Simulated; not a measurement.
## 2H-NbSTe bilayer (2H stacking) in a perpendicular field

Wanted: the out-of-plane response of the 2H-NbSTe bilayer (2H stacking). A positive field points along +c.

Main program and level: unnamed code; plane-wave DFT, LDA, built-in PAW, in the first sound run; inputs show where later runs differ.

## (1) Starting point

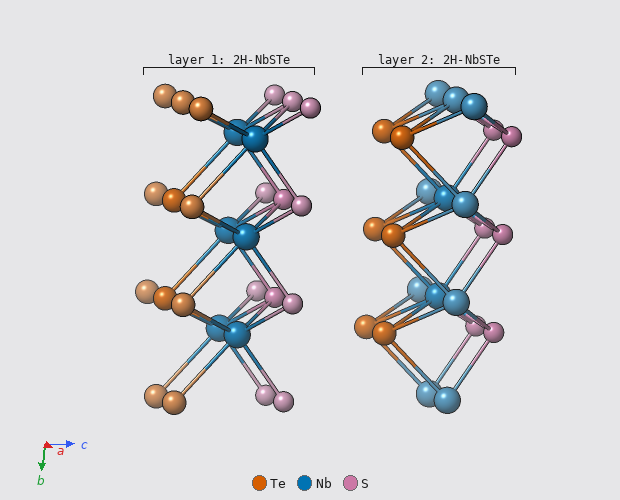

Start, viewed from the side, with the c axis across the page; tellurium orange, niobium blue, sulfur pink. 1×2×1 cells are drawn. Some periodic images of atoms are drawn too.

The cell holds 6 atoms: 2 Te, 2 Nb and 2 S. Its edges and angles: a = 3.620 Å, b = 3.620 Å, c = 51.008 Å, α = 90.0°, β = 90.0°, γ = 120.0°. Regions: layer 1: 2H-NbSTe, 3 atoms (1 Te, 1 Nb and 1 S); layer 2: 2H-NbSTe, 3 atoms (1 Te, 1 Nb and 1 S). Vacuum lies along c.

## (2) Relaxation

The starting cell is a guess, so the in-plane lattice and the atoms are relaxed first, with the slab cut off from its images along the normal.

Input file input.yaml:

```yaml
crystal:
  lattice:
    - [3.620432, 0.0, 0.0]
    - [-1.810216, 3.1353860847, 0.0]
    - [0.0, 0.0, 51.0079885239]
  atoms:
    - { symbol: Te, position: [0.3333333333, 0.6666666667, 0.401897832] }
    - { symbol: Nb, position: [0.0, 0.0, 0.4406250738], spin: 1.0 }
    - { symbol: S, position: [0.3333333333, 0.6666666667, 0.4691224836] }
    - { symbol: Te, position: [0.0, 0.0, 0.5308775164] }
    - { symbol: Nb, position: [0.3333333333, 0.6666666667, 0.5696047582], spin: 1.0 }
    - { symbol: S, position: [0.0, 0.0, 0.598102168] }
  periodic: [true, true, false]
magnetization:
  spin_polarized: true
kpoints:
  mp_grid: { grid: [12, 12, 1] }
hamiltonian:
  xc: lda
scf:
  occupations: { method: fermi_dirac, width: 0.05 }
  convergence: { dr2_threshold: 1.0e-09 }
relax:
  f_tol: 0.004
  max_steps: 90
  cell: {}
output:
  write_potential: true
  write_density: true
  volumetric_format: npy
```

Command:

```bash
dft run input.yaml --threads 4 --pin off --max-ram 6144MiB --backend cpu --events-out ev --progress --plain --runs-dir out
```

Numbers of over 12 decimals in the logs are rounded to 6 here.

Output:

```text
Warning: relax.cell: scf.convergence.dr2_threshold = 1e-9 eV is looser than the 1.4988024397e-10 eV advised for a relaxation that steers and ends on the stress (1e-10 eV for each atom of the cell: 6, times the square of relax.cell.stress_2d_tol = 0.05 N/m over 20.0 Å (the atoms' height at the walk's start and 5 Å past either face), 2.499e-2 GPa, over a crystal's default 0.05). What an SCF threshold leaves in a stress goes as its square root, and in the free energy as the threshold itself, and one threshold admits the most on a small cell: [figures from the program's tests cut] Set scf.convergence.dr2_threshold to 1.4988024397e-10 eV or tighter. [rest of the remark cut]
Engine: dft, x86_64-unknown-linux-gnu
Pseudopotentials: kind: paw
Pseudopotential: Te, paw, valence charge 16, recommended cutoff 420 eV (normal), Te.paw
Pseudopotential: Nb, paw, valence charge 13, recommended cutoff 420 eV (normal), Nb.paw
Pseudopotential: S, paw, valence charge 6, recommended cutoff 420 eV (normal), S.paw
Functional definition: SPW92
  exchange = slater_x
  correlation = pw_c
Crystal: 6 atoms, lattice volume = 579.015 Å³
Basis set: ecut = 420 eV, 11151 PW (Γ)
Bands: 44, of which v1, the nominal top of the filled ones, is band 35 counted from 1 (34 counted from 0)
Symmetry: 6 space group operations
Space group: P3m1 (ITA 156), of the structure as read, at distance tolerance 8.3e-5 Å
Magnetic group: BNS 156.49 (UNI 1279), of the structure as read, at distance tolerance 8.3e-5 Å
k-points: 19 of 144 (time reversal used)
Non-local potential: Te, projectors of the file, l = 0: 2, l = 1: 2, l = 2: 2, l = 3: 2
Non-local potential: Nb, projectors of the file, l = 0: 3, l = 1: 2, l = 2: 2, l = 3: 1
Non-local potential: S, projectors of the file, l = 0: 2, l = 1: 2, l = 2: 2
PAW form: soft (Blöchl's): semilocal exchange-correlation on the pseudo side does not see the compensation charge
PAW frozen core: Te, regenerated for the run's functional, and the local potential with it (the file was generated under x = pbe(κ = 0.804, μ = 0.219515), c = pbe(β = 0.066725))
PAW frozen core: Nb, regenerated for the run's functional, and the local potential with it (the file was generated under x = pbe(κ = 0.804, μ = 0.219515), c = pbe(β = 0.066725))
PAW frozen core: S, regenerated for the run's functional, and the local potential with it (the file was generated under x = pbe(κ = 0.804, μ = 0.219515), c = pbe(β = 0.066725))
PAW one-centre angular grid: Te, 590 points (default); XC on 64 Gauss nodes
PAW one-centre angular grid: Nb, 590 points (default); XC on 64 Gauss nodes
PAW one-centre angular grid: S, 110 points (default); XC on 64 Gauss nodes
Initial density: superposition of atomic densities (neutral atoms: chi_scale 0, normalization atom)
Starting moments: Σ|m| = 2 μB on 2 of 6 sites
Initial wavefunctions: pseudopotential atomic-orbital guess
Functional: x = slater, c = lda
SCF iter   1: F=—  HF=-24283.492762 eV  |F-HF|=—  |Δ(HF+E_count)|=         —  Δρ=1.54e-2 (↑1.54e-2 ↓1.22e-2)  dr2=7.70e0  dr2_m=5.05e-2  M=1.457 μB ∫|m|=1.647 μB  β_m=0.30  ethr=3.10e-3  ⟨swp⟩=17.9  Hψ=11518  notcnv=0
Mixer restart at iter 1: flushing history
preconditioner: auto → LDOS  [metal: Δε(μ)=0.017 eV  Ē_g=7.457 eV  σ=0.050 eV  W_gap=0.08  n_scr=30 (ndim 8)  ℏωp=9.0 eV  f_vac=0.724  D(μ)=3.09/eV (n_scr^D=14)]
spin=Collinear: LDOS preconditioning applied to the charge; magnetization (m = ρ↑ − ρ↓) channel mixes plain (no charge-response kernel on spin).
SCF iter   2: F=—  HF=-24282.609761 eV  |F-HF|=—  |Δ(HF+E_count)|=   8.83e-1  Δρ=9.34e-3 (↑9.34e-3 ↓7.47e-3)  dr2=2.46e0  dr2_m=2.40e-2  M=1.421 μB ∫|m|=1.586 μB  β_m=0.47  ethr=3.10e-3  ⟨swp⟩=3.6  Hψ=3281  notcnv=0  defer=119
SCF iter   3: F=—  HF=-24282.502809 eV  |F-HF|=—  |Δ(HF+E_count)|=   1.07e-1  Δρ=2.70e-3 (↑2.59e-3 ↓2.70e-3)  dr2=8.62e-2  dr2_m=4.20e-3  M=1.301 μB ∫|m|=1.419 μB  β_m=0.59  ethr=3.10e-3  ⟨swp⟩=3.2  Hψ=3111  notcnv=0  defer=119
SCF iter   4: F=—  HF=-24282.537530 eV  |F-HF|=—  |Δ(HF+E_count)|=         —  Δρ=2.39e-3 (↑2.39e-3 ↓1.88e-3)  dr2=2.00e-2  dr2_m=2.12e-2  M=0.920 μB ∫|m|=0.961 μB  β_m=0.59  ethr=1.23e-4  ⟨swp⟩=3.3  Hψ=3786  notcnv=0  defer=121
SCF iter   5: F=—  HF=-24282.536905 eV  |F-HF|=—  |Δ(HF+E_count)|=   6.25e-4  Δρ=1.31e-3 (↑1.31e-3 ↓1.24e-3)  dr2=1.71e-3  dr2_m=8.46e-3  M=0.796 μB ∫|m|=0.823 μB  β_m=0.79  ethr=2.86e-5  ⟨swp⟩=2.8  Hψ=2893  notcnv=0  defer=121
SCF iter   6: F=—  HF=-24282.538742 eV  |F-HF|=—  |Δ(HF+E_count)|=   1.84e-3  Δρ=6.27e-4 (↑5.71e-4 ↓6.27e-4)  dr2=1.60e-3  dr2_m=1.73e-3  M=0.567 μB ∫|m|=0.580 μB  β_m=0.84  ethr=2.44e-6  ⟨swp⟩=3.3  Hψ=3786  notcnv=0  defer=121
SCF iter   7: F=—  HF=-24282.539447 eV  |F-HF|=—  |Δ(HF+E_count)|=   7.05e-4  Δρ=3.75e-4 (↑3.09e-4 ↓3.75e-4)  dr2=8.19e-4  dr2_m=5.67e-4  M=0.401 μB ∫|m|=0.408 μB  β_m=0.85  ethr=2.29e-6  ⟨swp⟩=2.9  Hψ=3421  notcnv=0  defer=121
SCF iter   8: F=—  HF=-24282.539909 eV  |F-HF|=—  |Δ(HF+E_count)|=   4.62e-4  Δρ=1.75e-4 (↑1.75e-4 ↓1.73e-4)  dr2=1.45e-4  dr2_m=1.55e-4  M=0.247 μB ∫|m|=0.251 μB  β_m=0.93  ethr=1.17e-6  ⟨swp⟩=2.9  Hψ=3483  notcnv=0  defer=122
SCF iter   9: F=—  HF=-24282.540196 eV  |F-HF|=—  |Δ(HF+E_count)|=   2.87e-4  Δρ=7.20e-5 (↑6.75e-5 ↓7.20e-5)  dr2=5.65e-5  dr2_m=1.77e-5  M=0.022 μB ∫|m|=0.081 μB  β_m=0.90  ethr=2.08e-7  ⟨swp⟩=3.8  Hψ=3883  notcnv=0  defer=123
SCF iter  10: F=—  HF=-24282.540196 eV  |F-HF|=—  |Δ(HF+E_count)|=   4.46e-7  Δρ=5.02e-5 (↑5.02e-5 ↓4.98e-5)  dr2=1.19e-5  dr2_m=1.20e-5  M=0.020 μB ∫|m|=0.071 μB  β_m=0.95  ethr=8.07e-8  ⟨swp⟩=3.0  Hψ=3533  notcnv=0  defer=123
SCF iter  11: F=—  HF=-24282.540204 eV  |F-HF|=—  |Δ(HF+E_count)|=   7.37e-6  Δρ=4.07e-5 (↑4.07e-5 ↓3.93e-5)  dr2=9.08e-6  dr2_m=7.62e-6  M=0.018 μB ∫|m|=0.058 μB  β_m=0.97  ethr=1.70e-8  ⟨swp⟩=3.0  Hψ=3514  notcnv=0  defer=123
SCF iter  12: F=—  HF=-24282.540209 eV  |F-HF|=—  |Δ(HF+E_count)|=   5.25e-6  Δρ=3.12e-5 (↑3.12e-5 ↓3.06e-5)  dr2=6.85e-6  dr2_m=3.90e-6  M=0.025 μB ∫|m|=0.046 μB  β_m=0.93  ethr=1.30e-8  ⟨swp⟩=2.9  Hψ=3486  notcnv=0  defer=123
SCF iter  13: F=—  HF=-24282.540213 eV  |F-HF|=—  |Δ(HF+E_count)|=   3.66e-6  Δρ=1.79e-5 (↑1.57e-5 ↓1.79e-5)  dr2=1.45e-6  dr2_m=1.39e-6  M=0.027 μB ∫|m|=0.027 μB  β_m=0.89  ethr=9.79e-9  ⟨swp⟩=2.9  Hψ=3544  notcnv=0  defer=123
SCF iter  14: F=—  HF=-24282.540216 eV  |F-HF|=—  |Δ(HF+E_count)|=   3.40e-6  Δρ=7.12e-6 (↑7.12e-6 ↓6.73e-6)  dr2=4.68e-7  dr2_m=2.31e-7  M=0.010 μB ∫|m|=0.011 μB  β_m=0.94  ethr=2.07e-9  ⟨swp⟩=3.7  Hψ=3800  notcnv=0  defer=123
[...]
relax step   6: F+E_penalty+E_count = -24283.18281389 eV  Δ(F+E_penalty+E_count) = -2.660e-5 eV  max|allowed force component| = 2.448e-2 eV/Å  Δτ_max = 0.0225 Å  P = +0.145 N/m  Ω = 524.652 Å³  energy of the carried Pulay correction = +2.028e-3 eV  fix = [c, alpha, beta]  reactions: c +0.000 N/m  (11 SCF iters, accepted)
[...]
relax step   7: F+E_penalty+E_count = -24283.18299543 eV  Δ(F+E_penalty+E_count) = -1.815e-4 eV  max|allowed force component| = 1.858e-3 eV/Å  Δτ_max = 0.0094 Å  P = +0.002 N/m  Ω = 524.929 Å³  energy of the carried Pulay correction = +2.018e-3 eV  fix = [c, alpha, beta]  reactions: c +0.000 N/m  (11 SCF iters, accepted)
Initial wavefunctions: pseudopotential atomic-orbital guess (no wavefunctions were taken with the density)
iter 1 solved again at ethr=2.43e-7 eV; its pass at ethr=3.10e-3 eV (dr2=1.70e-4 eV) is discarded
SCF iter   1: F=—  HF=-24283.181312 eV  |F-HF|=—  |Δ(HF+E_count)|=         —  Δρ=2.16e-5 (↑2.16e-5 ↓2.16e-5)  dr2=1.32e-6  dr2_m=1.04e-11  M=-0.000 μB ∫|m|=0.000 μB  β_m=0.65  ethr=2.43e-7  ⟨swp⟩=6.3  Hψ=19160  notcnv=0
preconditioner: auto → LDOS  [metal: Δε(μ)=0.019 eV  Ē_g=7.671 eV  σ=0.050 eV  W_gap=0.09  n_scr=26 (ndim 8)  ℏωp=9.5 eV  f_vac=0.732  D(μ)=8.51/eV (n_scr^D=26)]
spin=Collinear: LDOS preconditioning applied to the charge; magnetization (m = ρ↑ − ρ↓) channel mixes plain (no charge-response kernel on spin).
SCF iter   2: F=—  HF=-24283.181181 eV  |F-HF|=—  |Δ(HF+E_count)|=   1.31e-4  Δρ=7.24e-6 (↑7.24e-6 ↓7.24e-6)  dr2=2.94e-7  dr2_m=5.14e-12  M=-0.000 μB ∫|m|=0.000 μB  β_m=0.55  ethr=1.89e-9  ⟨swp⟩=3.5  Hψ=3884  notcnv=0
SCF iter   3: F=—  HF=-24283.181181 eV  |F-HF|=—  |Δ(HF+E_count)|=   5.79e-8  Δρ=2.18e-6 (↑2.18e-6 ↓2.18e-6)  dr2=3.64e-8  dr2_m=4.10e-12  M=-0.000 μB ∫|m|=0.000 μB  β_m=0.66  ethr=4.20e-10  ⟨swp⟩=2.2  Hψ=2286  notcnv=0
SCF iter   4: F=—  HF=-24283.181181 eV  |F-HF|=—  |Δ(HF+E_count)|=   1.36e-8  Δρ=1.88e-7 (↑1.88e-7 ↓1.82e-7)  dr2=4.09e-9  dr2_m=3.99e-12  M=-0.000 μB ∫|m|=0.000 μB  β_m=0.71  ethr=5.20e-11  ⟨swp⟩=3.2  Hψ=3154  notcnv=0
SCF iter   5: F=-24283.181181 eV  HF=-24283.181181 eV  |F-HF|=5.31e-10  |Δ(HF+E_count)|=   1.70e-9  Δρ=8.99e-8 (↑8.99e-8 ↓8.91e-8)  dr2=8.46e-10  dr2_m=8.21e-13  M=-0.000 μB ∫|m|=0.000 μB  ethr=1.43e-12  ⟨swp⟩=12.7  Hψ=13600  notcnv=0
the starting moments were not kept: the SCF closed with an absolute magnetisation of 1.8e-5 μB, where they sum to 2 μB in size (2 sites). That is at most 0.1 of that sum. Measured as dr2_m measures the in/out step, that magnetisation stands 3.6e-11 eV from none, at or under the dr2_threshold of 1.0e-9 eV: it is no larger than a step whose dr2_m would equal this threshold.
SCF 8 converged in 5 iterations: F = -24283.181181 eV  dr2 = 8.46e-10
relax step   8: F+E_penalty+E_count = -24283.18118094 eV  Δ(F+E_penalty+E_count) = +1.814e-3 eV  max|allowed force component| = 2.003e-3 eV/Å  Δτ_max = 0.0000 Å  P = -0.006 N/m  Ω = 524.929 Å³  fix = [c, alpha, beta]  reactions: c -0.000 N/m  stress off target by 5.51e-3 N/m on what of the cell is left free  SCF on the basis re-selected at this cell (its energy is not comparable with the rows above)  (5 SCF iters)
basis re-selected at this cell: Δ(F+E_penalty+E_count) = +1.814e-3 eV, ΔP = -0.008 N/m vs the last step (what re-selecting the basis moved, of the pressure what is left beyond the Pulay correction that the steps carried, after the strain that the cell walked since its last selection, with what the two solves' SCF thresholds leave and, on support functions, any second-order correction that the steps lacked; it is no measure of the basis error at this ecutwfc). The dense FFT grid was sized anew with the basis: this SCF ran on 24×24×360 points, the steps before it on 25×25×360, so part of this shift can come from that change (see relax.cell in the input reference). [rest of the remark cut]
WARN: The output density's exchange-correlation potential varies sharply where the density is thin. Do not read a vacuum level from v_tot or v_xc, or from such a field of the output density. On a cell that repeats whose density bears no net charge and no dipole along the vacuum's axis use v_es (v_loc + v_h of the components); under efield.dipole_correction with no amplitude use v_es + v_field, which holds any externa [...]
SCF converged after 5 iterations
Magnetization: -0.0000 μB (35.0000 up, 35.0000 down)
Absolute magnetization: 0.0000 μB (∫|ρ↑−ρ↓|, with the PAW one-centre terms)
Spin contamination: 0.0000 ħ² per cell (⟨S²⟩ above its minimum at these occupations)
Per-site moments (μB) at R_I (Å): [(-6.979606544594262e-8, 1.145564), (-6.091277053900111e-7, 1.006660), (-9.706649315809933e-8, 1.006660), (-9.655749235154125e-7, 1.150233), (-7.1965936186256585e-6, 1.001643), (-1.605383893668485e-6, 1.001643)]
Free energy (F): -24283.181181 eV
Harris-Foulkes:  -24283.181181 eV  (|F-HF|=5.31e-10)
Internal energy: -24283.115186 eV  (E = F + TS)
E sigma→0 (E₀):  -24283.148184 eV
Entropy (-TS):   -0.065995 eV (-10.999 meV/atom)
Fermi energy:    -5.447205 eV
--- Per-component energies (eV) ---
  E_band       = -1861.175342
  E_kinetic    = 1372.960424
  E_local      = -381176.118405  (includes V_loc(G=0)·N_el)
  E_nonlocal   = -302.110795
  E_hartree    = 190027.955558
  E_xc         = -791.471949
  E_vxc        = -813.593584  (∫ρ·V_xc dr)
  E_paw        = -16088.346722  (= ΣΔE_a)
  E_vpaw       = -998.228658  (= ΣTr[D̂ρ^β])
  E_aug_tail   = -0.000364  (compensation charges beyond the density's cutoff)
  E_ewald      = 182671.501961
  E_core_change = 2.515106  (= ΣΔE_core)
  E_smearing   = -0.065995  (= −TS)
  E_closure    = 0.000000  (closes the sum)
  Σ components = -24283.181181   (vs F -24283.181181, Δ=0.00e0)
--- Forces (eV/Å), atoms counted from 1 ---
  atom   1  Te     0.00000000    -0.00000000    -0.00021892
  atom   2  Nb     0.00000000    -0.00000000     0.00221352
  atom   3  S      0.00000000    -0.00000000     0.00038735
  atom   4  Te     0.00000000     0.00000000    -0.00041808
  atom   5  Nb     0.00000000     0.00000000    -0.00071466
  atom   6  S      0.00000000     0.00000000     0.00001149
  max |Σ_I F_I| component: 1.26e-3 eV/Å
--- 2D stress c σ (N/m, compression-positive) ---
       -0.005514      -0.000000      -0.000000
       -0.000000      -0.005514      -0.000000
       -0.000000      -0.000000      -0.000000
  P = ½ c Tr σ = -0.0055 N/m
--- Band table (eV; the first three rows and the last of 38) ---
  k-point 0 ↑: bands = [... 31 lower, -5.8541, -5.8159, -5.8159, -4.6145, -4.2545, -2.5131, -2.5131, -2.4163, ... 5 higher]
  k-point 1 ↑: bands = [... 31 lower, -5.9877, -5.9406, -5.9016, -4.6773, -4.4652, -2.5769, -2.5470, -2.4346, ... 5 higher]
  k-point 2 ↑: bands = [... 31 lower, -6.3750, -6.0837, -6.0510, -5.0139, -4.9602, -3.1812, -3.0443, -2.5996, ... 5 higher]
  k-point 18 ↓: bands = [... 31 lower, -8.2184, -7.0609, -6.9443, -5.2929, -5.1964, -3.7651, -3.7224, -2.7577, ... 5 higher]
  the weakly bound empty levels are not read free of the cell's end (no_gap_told)
--- Relaxed structure (7 steps of the walk, 7 accepted, 1 SCFs on fresh bases) ---
  F+E_penalty+E_count = -24283.18118094 eV   max|allowed force component| = 2.003e-3 eV/Å   (the final SCF, on the basis selected at the relaxed cell)
  cell:  # Å, volume = 524.9290 Å³
    - [3.447195, 0, 0]
    - [-1.723598, 2.985358, 0]
    - [0, 0, 51.0079885239]
  atoms:
    - { symbol: Te, position: [0.333333, 0.666667, 0.404346] }
    - { symbol: Nb, position: [3.0571435374830634e-18, -2.775557561562893e-17, 0.442318] }
    - { symbol: S, position: [0.333333, 0.666667, 0.470004] }
    - { symbol: Te, position: [-1.7589722028605193e-18, -2.7755575615628886e-17, 0.529904] }
    - { symbol: Nb, position: [0.333333, 0.666667, 0.568193] }
    - { symbol: S, position: [-4.7627832139327046e-18, -2.7755575615628886e-17, 0.595465] }
```

Run time: 3.1 min. Hardware: 4 threads of Intel Xeon Platinum 8488C (Sapphire Rapids), shared host; peak memory 1.5 GiB; 12 min of CPU time.

The steps of the relaxation:

| step | energy less that of the first step (eV) | largest force component (eV/Å) | volume (Å³) |
| --- | --- | --- | --- |
| 1 | 0.0000 | 1.4541 | 579.01 |
| 2 | -0.2953 | 2.3496 | 531.57 |
| 3 | -0.6255 | 0.3744 | 518.01 |
| 4 | -0.6423 | 0.0675 | 525.67 |
| 5 | -0.6426 | 0.0179 | 524.88 |
| 6 | -0.6426 | 0.0245 | 524.65 |
| 7 | -0.6428 | 0.0019 | 524.93 |
| 8* | -0.6410 | 0.0020 | 524.93 |

Relaxation steps marked * repeat the geometry before them on a plane-wave basis chosen anew for their cell, so energy and pressure can jump there.

Forces are held to the 6 operations that the run works with; a distortion that breaks them can't arise in this run.

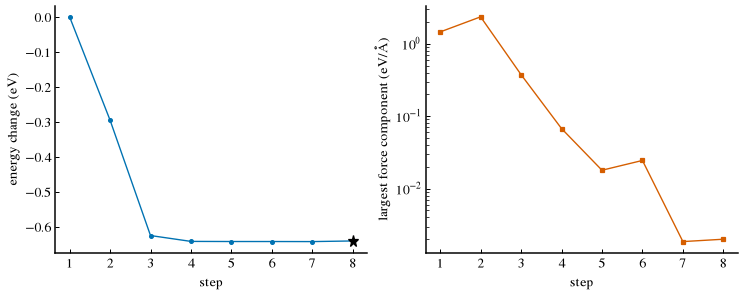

Energy and largest force along the relaxation. Stars mark steps on a basis chosen anew.

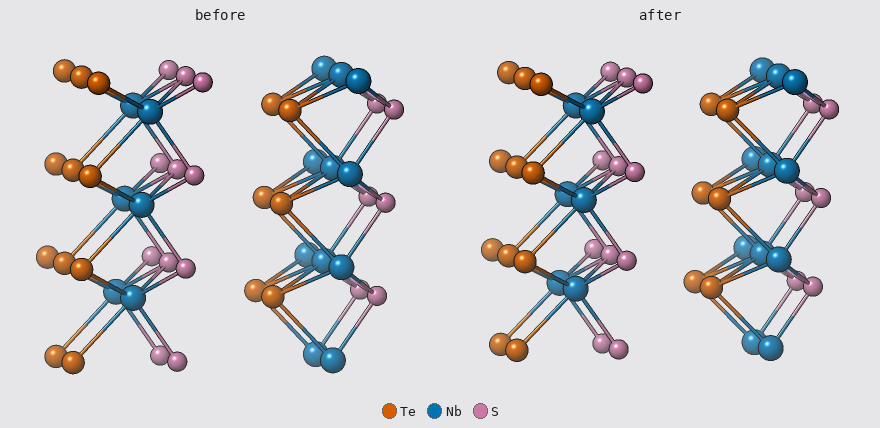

Before and after, at one scale.

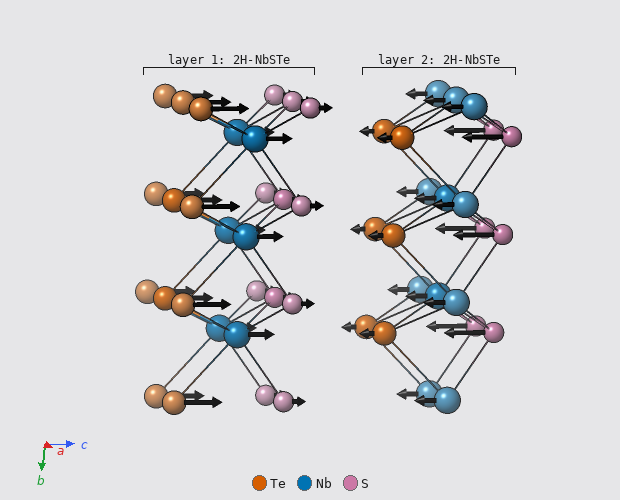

Displacements in the relaxation, exaggerated, measured against the changing cell; the longest in the cell stands for 0.13 Å. 1×2×1 cells are drawn. Some periodic images of atoms are drawn too.

| cell as run | before | after | change |
| --- | --- | --- | --- |
| a (Å) | 3.620 | 3.447 | -4.8 % |
| b (Å) | 3.620 | 3.447 | -4.8 % |

The atoms that moved most (Å, along periodic axes as changes of fractional coordinates times the final cell, across vacuum about the mean position):

| atom | dx | dy | dz | length |
| --- | --- | --- | --- | --- |
| S6 | 0.000 | 0.000 | -0.135 | 0.135 |
| Te1 | 0.000 | 0.000 | 0.125 | 0.125 |
| Nb2 | 0.000 | 0.000 | 0.086 | 0.086 |
| Nb5 | 0.000 | 0.000 | -0.072 | 0.072 |
| Te4 | 0.000 | 0.000 | -0.050 | 0.050 |
| S3 | 0.000 | 0.000 | 0.045 | 0.045 |

Final coordinates:

```xyz
6
Lattice="3.4472 0.0000 0.0000 -1.7236 2.9854 0.0000 0.0000 0.0000 51.0080" Properties=species:S:1:pos:R:3
Te    0.0000    1.9902   20.6249
Nb    0.0000    0.0000   22.5617
S     0.0000    1.9902   23.9740
Te    0.0000    0.0000   27.0293
Nb    0.0000    1.9902   28.9824
S     0.0000    0.0000   30.3735
```

This step gave:

- energy at zero smearing: -24283.1482 eV

The lattice constant a goes from 3.620 to 3.447 Å.

(Part 1 of 3 ends here.)

[Logs are printed without paths, hosts, clocks, repeated set-up lines and the standing remarks that a program may print on its own settings, such as how far it seeks lower states.]

[Hosts, paths, dates, database ids (printed as entryN), source tags and the programs' standing remarks are cut or masked in the printed files.]

[Maps of the electrostatic potential energy from the program leave out the sawtooth potential of an applied field or a dipole correction, so their vacuum need not be flat; planar profiles and work functions include it.]
